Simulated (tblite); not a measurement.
**Polarizability calculation of CH₈N₂OSi**

The run: polarizability calculation of CH₈N₂OSi. Method and program: GFN1-xTB, R-SCC (tblite 0.8.0).

The geometry comes from this level: PBE0-D4/def2-TZVP.

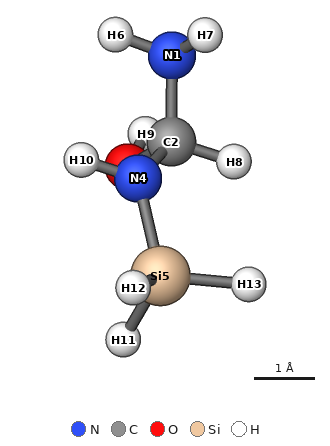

Figure 1. The structure as given in the input (ball-and-stick view, seen at an oblique angle; atoms are numbered from 1 in the order of the input). Bond lengths as drawn: C–H 1.10 Å, C–N 1.43 to 1.44 Å, C–O 1.41 Å, H–N 1.01 Å, H–O 0.96 Å, H–Si 1.49 Å and N–Si 1.73 Å.

**Input (xtb_job.py)**
```python
# GFN1-xTB finite-field polarizability
import json
import numpy as np
from tblite.interface import Calculator
from tblite.library import ffi
from tblite.interface import symbols_to_numbers

symbols = list(map(str, np.loadtxt("molecule.xyz", skiprows=2, usecols=0, dtype=str, ndmin=1)))
numbers = np.array(symbols_to_numbers(symbols))
positions = np.loadtxt("molecule.xyz", skiprows=2, usecols=(1, 2, 3), ndmin=2) / 0.5291772

def dipole(field):
    tb = Calculator("GFN1-xTB", numbers, positions, charge=0, uhf=0)
    tb.set("verbosity", 0)
    tb.set("accuracy", 0.01)
    tb.add("electric-field", ffi.new("double[3]", list(field)))
    return tb.singlepoint()

F = 0.001  # field step, atomic units
wfn = dipole([0.0, 0.0, 0.0])
alpha = np.array([(dipole(F * v).get('dipole') - dipole(-F * v).get('dipole')) / (2 * F) for v in np.eye(3)])
print(f"E = {wfn.get('energy'):.8f} Eh")
print("polarizability tensor (bohr^3)")
for row in alpha:
    print("".join(f"{v:12.4f}" for v in row))
w = np.linalg.eigvalsh((alpha + alpha.T) / 2)
print("principal values", np.round(w, 3), " isotropic %.3f" % w.mean())
out = {k: np.asarray(wfn.get(k)).tolist() for k in ("energy", "gradient", "charges", "dipole", "orbital-energies", "orbital-occupations")}
out.update(symbols=symbols, positions=(positions * 0.529177210903).tolist(), alpha=alpha.tolist())
json.dump(out, open("results.json", "w"))
```

**File molecule.xyz**
```
13

N     -1.019600    -0.864100     1.570400
C     -0.423400    -0.622700     0.281100
O      0.400300    -1.725300    -0.027300
N      0.348700     0.578600     0.178400
Si     0.676200     1.331200    -1.344600
H     -0.296600    -0.899100     2.281600
H     -1.655700    -0.112900     1.808200
H     -1.243000    -0.539800    -0.447500
H     -0.098100    -2.515800     0.205500
H      1.090600     0.602400     0.866500
H      1.669400     0.640800    -2.214900
H      1.187200     2.698200    -1.065500
H     -0.615500     1.393600    -2.077100
```

Launch command:
```bash
python xtb_job.py
```

**The program's output**
```
E = -19.42894985 Eh
polarizability tensor (bohr^3)
     37.3815      2.9025     -2.5592
      2.9024     40.1498     -4.6964
     -2.5592     -4.6963     41.2560
principal values [35.467 36.347 46.973]  isotropic 39.596
```

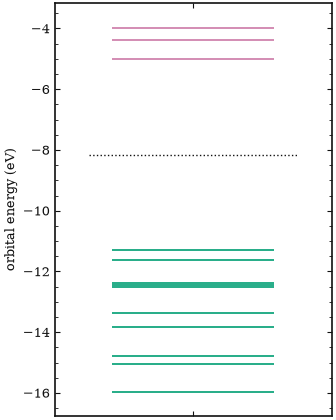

Figure 2. Orbital energies near the frontier; the dotted line parts filled from empty levels, and levels within 0.02 eV of each other stand side by side. Highest filled −11.29 eV, lowest empty −5.02 eV, 6.27 eV apart.

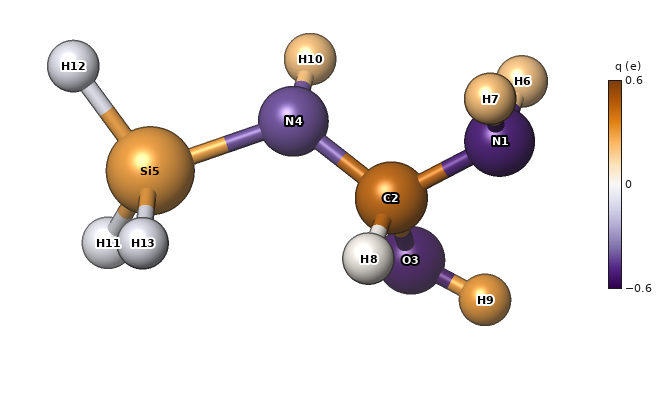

Figure 3. Mulliken charges, as the colour of each atom (ball-and-stick view, seen at a tilt; atoms are numbered from 1 in the order of the input). By element: N −0.51 to −0.43, C +0.45, O −0.57, Si +0.31 and H −0.08 to +0.34 e.

**Key numbers**

| quantity | value |
| --- | --- |
| outcome | converged |
| total energy | −19.428950 hartree |
| basis functions | 41 |
| largest force | 1.023 eV/Å |
| HOMO | −11.29 eV |
| LUMO | −5.02 eV |
| dipole moment | 2.82 D |
| hardware | 1 thread of Intel Xeon @ 2.50GHz (Skylake/Cascade Lake), 189 GiB of memory available, shared host |
| peak memory | 0.069 GiB |

The tblite run behind this (13 atoms in its input) needed 0.44 s on one thread of Intel Xeon at 2.5 GHz (Skylake/Cascade Lake). The machine was shared with other jobs.
